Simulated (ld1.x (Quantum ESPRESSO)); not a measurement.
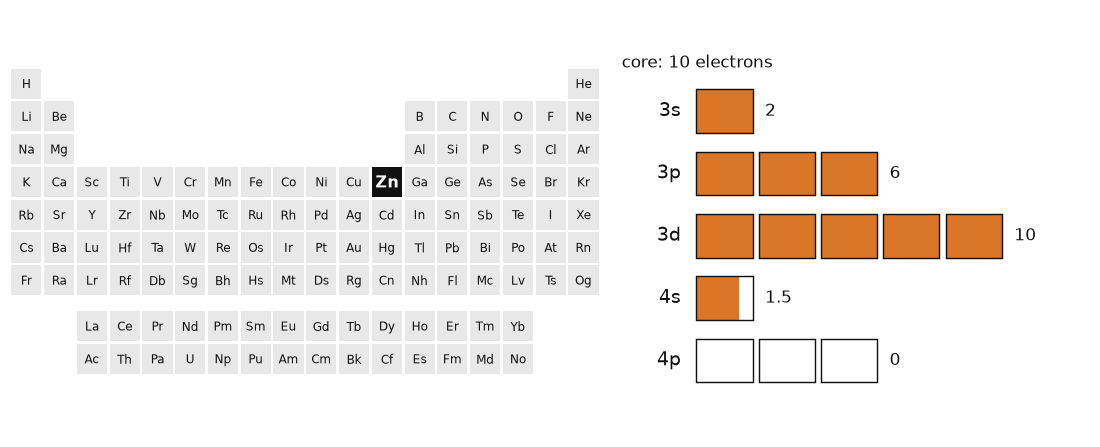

Left, the place of zinc in the periodic table; right, the valence shells of the reference configuration: a box for each of the 2l + 1 orbitals, shaded by the share of the shell that is filled, with the electron count at the right.

**Pseudopotential generation: Zn (part 1 of 2)**

Zinc (Zn, Z = 30), core [Ne], reference valence 3s2 3p6 3d10 4s1.5 4p0 (an ion of charge +0.5), valence charge 20. Computed at this level: PAW potential, PBE, scalar-relativistic, made with ld1.x (Quantum ESPRESSO) 7.5.

**The input**
```
 &input
   title='Zn', zed=30., rel=1, dft='PBE', iswitch=3,
   config='[Ar] 3d10 4s1.5 4p0',
   nld=3, rlderiv=1.35, eminld=-12.0, emaxld=5.0, deld=0.04
 /
 &inputp
   pseudotype=3, lpaw=.true., tm=.true., lloc=-1, rcloc=1.15,
   nlcc=.false.,
   which_augfun='PSQ', rmatch_augfun_nc=.true.,
   file_pseudopw='Zn.UPF', file_wfcaegen='ae.wfc', file_wfcncgen='nc.wfc', file_beta='beta', file_chi='chi', file_wfcusgen='us.wfc'
 /
6
3S  1  0   2.00   0.00  0.95  1.25  0.0
4S  2  0   1.50   0.00  0.95  1.25  0.0
3P  2  1   6.00   0.00  1.05  1.15  0.0
4P  3  1   0.00   0.00  1.05  1.15  0.0
3D  3  2  10.00   0.00  0.85  1.00  0.0
3D  3  2   0.00   0.60  0.85  1.00  0.0
 &test
   configts(1)='3s2 3p6 3d10 4s1.5 4p0'
 /
```

**Input of the test run**
```
 &input
   title='Zn', zed=30., rel=1, dft='PBE', iswitch=2,
   config='[Ar] 3d10 4s1.5 4p0'
 /
 &test
   file_pseudo='Zn.UPF', nconf=8,
   configts(1)='3s2 3p6 3d10 4s1.5 4p0',
   configts(2)='3s2 3p6 3d10 4s2 4p0',
   configts(3)='3s2 3p6 3d10 4s1 4p0',
   configts(4)='3s2 3p6 3d10 4s0 4p0',
   configts(5)='3s1 3p6 3d10 4s2 4p0',
   configts(6)='3s2 3p6 3d10 4s0 4p1',
   configts(7)='3s2 3p6 3d9 4s2 4p1',
   configts(8)='3s2 3p6 3d9 4s2 4p0'
 /
```

Command:
```bash
ld1.x < Zn.in > Zn.out
```

**Output**
```
     Program LD1 v.7.5
     --------------------------- All-electron run ----------------------------

     Zn
     scalar relativistic calculation

     atomic number is 30.00
     dft =PBE   lsd =0 sic =0 latt =0  beta=0.20 tr2=1.0E-14
     Exchange-correlation= PBE
                           (   1   4   3   4   0   0   0)
     mesh =1201 r(mesh) =  99.36527 a.u. xmin = -7.00 dx = 0.01250
     1 Ry =  13.60569312 eV, c = 137.03599908

     n l     nl                  e(Ry)          e(Ha)          e(eV)
     1 0     1S 1( 2.00)      -700.4692      -350.2346     -9530.3695
     2 0     2S 1( 2.00)       -85.4697       -42.7349     -1162.8748
     2 1     2P 1( 6.00)       -74.1291       -37.0646     -1008.5784
     3 0     3S 1( 2.00)        -9.8376        -4.9188      -133.8479
     3 1     3P 1( 6.00)        -6.4697        -3.2349       -88.0253
     3 2     3D 1(10.00)        -1.0833        -0.5417       -14.7395
     4 0     4S 1( 1.50)        -0.7232        -0.3616        -9.8401
     4 1     4P 1( 0.00)        -0.3118        -0.1559        -4.2422

     final scf error:  4.9E-15 reached in  28 iterations

     Etot =   -3591.751244 Ry,   -1795.875622 Ha,  -48868.265197 eV

     Ekin =    3648.953685 Ry,    1824.476842 Ha,   49646.544053 eV
     Encl =   -8645.375926 Ry,   -4322.687963 Ha, -117626.331776 eV
     Eh   =    1547.494776 Ry,     773.747388 Ha,   21054.739038 eV
     Exc  =    -142.823779 Ry,     -71.411890 Ha,   -1943.216512 eV

     normalization and overlap integrals

     s(1S/1S) =  1.000000  <r> =   0.0503  <r2> =    0.0034  r(max) =   0.0329
     s(2S/2S) =  1.000000  <r> =   0.2262  <r2> =    0.0604  r(max) =   0.1894
     s(2P/2P) =  1.000000  <r> =   0.1983  <r2> =    0.0482  r(max) =   0.1513
     s(3S/3S) =  1.000000  <r> =   0.6811  <r2> =    0.5363  r(max) =   0.5908
     s(3P/3P) =  1.000000  <r> =   0.7135  <r2> =    0.6018  r(max) =   0.5908
     s(3D/3D) =  1.000000  <r> =   0.9046  <r2> =    1.1050  r(max) =   0.5691
     s(4S/4S) =  1.000000  <r> =   2.5138  <r2> =    7.3450  r(max) =   2.0366
     s(4P/4P) =  1.000000  <r> =   3.5369  <r2> =   14.8208  r(max) =   2.7492

     ------------------------ End of All-electron run ------------------------

     --------------------- Generating PAW atomic setup --------------------

      Generating local potential from pseudized AE potential:
      Matching radius rcloc =   1.1500

      Local pseudo, rcloc= 1.160 Estimated cut-off energy=    18.30 Ry

      Computing core charge for PAW:

       r > 0.31 : true rho core
       r < 0.31 : rho core = a sin(br)/r    a=  87.43  b=   8.42

      Integrated core pseudo-charge :   4.46
      Wfc-us  3S rcutus= 1.251  Estimated cut-off energy=    35.40 Ry
      Wfc-us  4S rcutus= 1.251  Estimated cut-off energy=    73.03 Ry
      Wfc-us  3P rcutus= 1.160  Estimated cut-off energy=    62.39 Ry
      Wfc-us  4P rcutus= 1.160  Estimated cut-off energy=   116.05 Ry
      Wfc-us  3D rcutus= 0.999  Estimated cut-off energy=   115.05 Ry
      Wfc-us  3D rcutus= 0.999  Estimated cut-off energy=   126.24 Ry

     Required augmentation: PSQ   radius:    1.250000

     Q pseudized with Bessel functions
     Expected ecutrho=     596.2443 due to l1=  2   l2=  2

     Estimated PAW energy = -549.571345 Ryd

     The PAW screened D coefficients
     1.12573     3.36840     0.00000     0.00000     0.00000     0.00000
     3.36840     1.43967     0.00000     0.00000     0.00000     0.00000
     0.00000     0.00000    -4.36360    -0.38678     0.00000     0.00000
     0.00000     0.00000    -0.38678    -0.32825     0.00000     0.00000
     0.00000     0.00000     0.00000     0.00000    -3.88982    -2.38700
     0.00000     0.00000     0.00000     0.00000    -2.38700    -1.44753

     The PAW descreened D coefficients (US)
     0.35241    -1.18202     0.00000     0.00000     0.00000     0.00000
    -1.18202    -2.31486     0.00000     0.00000     0.00000     0.00000
     0.00000     0.00000     3.09490    -0.92906     0.00000     0.00000
     0.00000     0.00000    -0.92906    -1.05985     0.00000     0.00000
     0.00000     0.00000     0.00000     0.00000     0.71971     1.18595
     0.00000     0.00000     0.00000     0.00000     1.18595     1.07276

     ------------------- End of pseudopotential generation -------------------

     --------------------------- All-electron run ----------------------------

     Zn
     scalar relativistic calculation

     atomic number is 30.00
     dft = SLA  PW   PBX  PBC   lsd =0 sic =0 latt =0  beta=0.20 tr2=1.0E-14
     Exchange-correlation=  SLA  PW   PBX  PBC
                           (   1   4   3   4   0   0   0)
     mesh =1201 r(mesh) =  99.36527 a.u. xmin = -7.00 dx = 0.01250
     1 Ry =  13.60569312 eV, c = 137.03599908

     n l     nl                  e(Ry)          e(Ha)          e(eV)
     1 0     1S 1( 2.00)      -700.4692      -350.2346     -9530.3695
     2 0     2S 1( 2.00)       -85.4697       -42.7349     -1162.8748
     2 1     2P 1( 6.00)       -74.1291       -37.0646     -1008.5784
     3 0     3S 1( 2.00)        -9.8376        -4.9188      -133.8479
     3 1     3P 1( 6.00)        -6.4697        -3.2349       -88.0253
     3 2     3D 1(10.00)        -1.0833        -0.5417       -14.7395
     4 0     4S 1( 1.50)        -0.7232        -0.3616        -9.8401
     4 1     4P 1( 0.00)        -0.3118        -0.1559        -4.2422

     final scf error:  4.9E-15 reached in  28 iterations

     Etot =   -3591.751244 Ry,   -1795.875622 Ha,  -48868.265197 eV

     Ekin =    3648.953685 Ry,    1824.476842 Ha,   49646.544053 eV
     Encl =   -8645.375926 Ry,   -4322.687963 Ha, -117626.331776 eV
     Eh   =    1547.494776 Ry,     773.747388 Ha,   21054.739038 eV
     Exc  =    -142.823779 Ry,     -71.411890 Ha,   -1943.216512 eV

     normalization and overlap integrals

     s(1S/1S) =  1.000000  <r> =   0.0503  <r2> =    0.0034  r(max) =   0.0329
     s(2S/2S) =  1.000000  <r> =   0.2262  <r2> =    0.0604  r(max) =   0.1894
     s(2P/2P) =  1.000000  <r> =   0.1983  <r2> =    0.0482  r(max) =   0.1513
     s(3S/3S) =  1.000000  <r> =   0.6811  <r2> =    0.5363  r(max) =   0.5908
     s(3P/3P) =  1.000000  <r> =   0.7135  <r2> =    0.6018  r(max) =   0.5908
     s(3D/3D) =  1.000000  <r> =   0.9046  <r2> =    1.1050  r(max) =   0.5691
     s(4S/4S) =  1.000000  <r> =   2.5138  <r2> =    7.3450  r(max) =   2.0366
     s(4P/4P) =  1.000000  <r> =   3.5369  <r2> =   14.8208  r(max) =   2.7492

     ------------------------ End of All-electron run ------------------------

     Computing logarithmic derivative in   1.35672
     Computing logarithmic derivative in   1.35672
     Computing the partial wave expansion
     R is outside the sphere for l=    0 j= 0.00
     R is outside the sphere for l=    0 j= 0.00
     R is outside the sphere for l=    1 j= 0.00
     R is outside the sphere for l=    1 j= 0.00
     R is outside the sphere for l=    2 j= 0.00
     R is outside the sphere for l=    2 j= 0.00

     ---------------------- Testing the pseudopotential ----------------------

     Zn
     scalar relativistic calculation

     atomic number is 30.00   valence charge is 20.00
     dft = SLA  PW   PBX  PBC   lsd =0 sic =0 latt =0  beta=0.20 tr2=1.0E-14
     mesh =1201 r(mesh) =  99.36527 xmin = -7.00 dx = 0.01250

     n l     nl             e AE (Ry)        e PS (Ry)    De AE-PS (Ry)
     1 0     3S   1( 2.00)       -9.83764       -9.83760       -0.00004
     2 1     3P   1( 6.00)       -6.46974       -6.46971       -0.00003
     3 2     3D   1(10.00)       -1.08333       -1.08332       -0.00002
     2 0     4S   1( 1.50)       -0.72323       -0.72322       -0.00001
     3 1     4P   1( 0.00)       -0.31180       -0.31179       -0.00001

     eps = 6.5E-15  iter =  6

     Etot =   -3591.751244 Ry,   -1795.875622 Ha,  -48868.265197 eV
     Etotps =  -549.571392 Ry,    -274.785696 Ha,   -7477.299713 eV

     Ekin =     502.183473 Ry,     251.091737 Ha,    6832.554225 eV
     Encl =   -1304.930306 Ry,    -652.465153 Ha,  -17754.481295 eV
     Ehrt =     395.999327 Ry,     197.999664 Ha,    5387.845327 eV
     Ecxc =    -142.823886 Ry,     -71.411943 Ha,   -1943.217970 eV

     ---------------------- End of pseudopotential test ----------------------
```

**Output of the test run (extracts)**
```
     ---------------------- Testing the pseudopotential ----------------------

     Zn
     scalar relativistic calculation

     atomic number is 30.00   valence charge is 20.00
     dft =SLA  PW   PBX  PBC   lsd =0 sic =0 latt =0  beta=0.20 tr2=1.0E-14
     mesh =1201 r(mesh) =  99.36527 xmin = -7.00 dx = 0.01250

     n l     nl             e AE (Ry)        e PS (Ry)    De AE-PS (Ry)
     1 0     3S   1( 2.00)       -9.83764       -9.83760       -0.00004
     2 1     3P   1( 6.00)       -6.46974       -6.46971       -0.00003
     3 2     3D   1(10.00)       -1.08333       -1.08332       -0.00002
     2 0     4S   1( 1.50)       -0.72323       -0.72322       -0.00001
     3 1     4P   1( 0.00)       -0.31180       -0.31179       -0.00001

     eps = 6.5E-15  iter =  6

     Etot =   -3591.751244 Ry,   -1795.875622 Ha,  -48868.265197 eV
     Etotps =  -549.571392 Ry,    -274.785696 Ha,   -7477.299713 eV

     Ekin =     502.183473 Ry,     251.091737 Ha,    6832.554225 eV
     Encl =   -1304.930306 Ry,    -652.465153 Ha,  -17754.481295 eV
     Ehrt =     395.999327 Ry,     197.999664 Ha,    5387.845327 eV
     Ecxc =    -142.823886 Ry,     -71.411943 Ha,   -1943.217970 eV

     ---------------------- End of pseudopotential test ----------------------

     ---------------------- Testing the pseudopotential ----------------------

     Zn
     scalar relativistic calculation

     atomic number is 30.00   valence charge is 20.00
     dft =SLA  PW   PBX  PBC   lsd =0 sic =0 latt =0  beta=0.20 tr2=1.0E-14
     mesh =1201 r(mesh) =  99.36527 xmin = -7.00 dx = 0.01250

     n l     nl             e AE (Ry)        e PS (Ry)    De AE-PS (Ry)
     1 0     3S   1( 2.00)       -9.49837       -9.49831       -0.00006
     2 1     3P   1( 6.00)       -6.12995       -6.12990       -0.00005
     3 2     3D   1(10.00)       -0.74529       -0.74526       -0.00003
     2 0     4S   1( 2.00)       -0.43941       -0.43940       -0.00001
     3 1     4P   1( 0.00)       -0.08200       -0.08199       -0.00001

     eps = 2.0E-16  iter = 10

     Etot =   -3592.040867 Ry,   -1796.020433 Ha,  -48872.205716 eV
     Etotps =  -549.861044 Ry,    -274.930522 Ha,   -7481.240627 eV
     dEtot_ae =      -0.289623 Ry
     dEtot_ps =      -0.289652 Ry,   Delta E=       0.000029 Ry

     Ekin =     502.496078 Ry,     251.248039 Ha,    6836.807436 eV
     Encl =   -1311.985751 Ry,    -655.992875 Ha,  -17850.475505 eV
     Ehrt =     402.655508 Ry,     201.327754 Ha,    5478.407272 eV
     Ecxc =    -143.026879 Ry,     -71.513440 Ha,   -1945.979830 eV

     ---------------------- End of pseudopotential test ----------------------

     ---------------------- Testing the pseudopotential ----------------------

     Zn
     scalar relativistic calculation

     atomic number is 30.00   valence charge is 20.00
     dft =SLA  PW   PBX  PBC   lsd =0 sic =0 latt =0  beta=0.20 tr2=1.0E-14
     mesh =1201 r(mesh) =  99.36527 xmin = -7.00 dx = 0.01250

     n l     nl             e AE (Ry)        e PS (Ry)    De AE-PS (Ry)
     1 0     3S   1( 2.00)      -10.20896      -10.20895       -0.00000
     2 1     3P   1( 6.00)       -6.84159       -6.84158       -0.00001
     3 2     3D   1(10.00)       -1.45234       -1.45234        0.00000
     2 0     4S   1( 1.00)       -1.02881       -1.02880       -0.00001
     3 1     4P   1( 0.00)       -0.57164       -0.57163       -0.00001

     eps = 3.0E-15  iter =  9

     Etot =   -3591.314101 Ry,   -1795.657050 Ha,  -48862.317563 eV
     Etotps =  -549.134210 Ry,    -274.567105 Ha,   -7471.351551 eV
     dEtot_ae =       0.437143 Ry
     dEtot_ps =       0.437182 Ry,   Delta E=      -0.000039 Ry

     Ekin =     501.710674 Ry,     250.855337 Ha,    6826.121471 eV
     Encl =   -1297.125781 Ry,    -648.562890 Ha,  -17648.295314 eV
     Ehrt =     388.888677 Ry,     194.444339 Ha,    5291.100005 eV
     Ecxc =    -142.607782 Ry,     -71.303891 Ha,   -1940.277713 eV

     ---------------------- End of pseudopotential test ----------------------

     ---------------------- Testing the pseudopotential ----------------------

     Zn
     scalar relativistic calculation

     atomic number is 30.00   valence charge is 20.00
     dft =SLA  PW   PBX  PBC   lsd =0 sic =0 latt =0  beta=0.20 tr2=1.0E-14
     mesh =1201 r(mesh) =  99.36527 xmin = -7.00 dx = 0.01250

     n l     nl             e AE (Ry)        e PS (Ry)    De AE-PS (Ry)
     1 0     3S   1( 2.00)      -11.03312      -11.03319        0.00007
     2 1     3P   1( 6.00)       -7.66650       -7.66654        0.00004
     3 2     3D   1(10.00)       -2.26787       -2.26791        0.00004
     2 0     4S   1( 0.00)       -1.69262       -1.69261       -0.00000
     3 1     4P   1( 0.00)       -1.15083       -1.15084        0.00001

     eps = 2.1E-15  iter =  9

     Etot =   -3589.958585 Ry,   -1794.979293 Ha,  -48843.874834 eV
     Etotps =  -547.778571 Ry,    -273.889285 Ha,   -7452.907133 eV
     dEtot_ae =       1.792659 Ry
     dEtot_ps =       1.792822 Ry,   Delta E=      -0.000163 Ry

     Ekin =     500.245864 Ry,     250.122932 Ha,    6806.191715 eV
     Encl =   -1279.548994 Ry,    -639.774497 Ha,  -17409.150949 eV
     Ehrt =     373.680860 Ry,     186.840430 Ha,    5084.187104 eV
     Ecxc =    -142.156301 Ry,     -71.078150 Ha,   -1934.135003 eV

     ---------------------- End of pseudopotential test ----------------------
```

(Continued in part 2.) Outcome of the run: generated, but the overlap operator is not positive, so unusable.

Run time: the calculation behind this took 1.5 s (wall time) on one thread (processor not recorded).
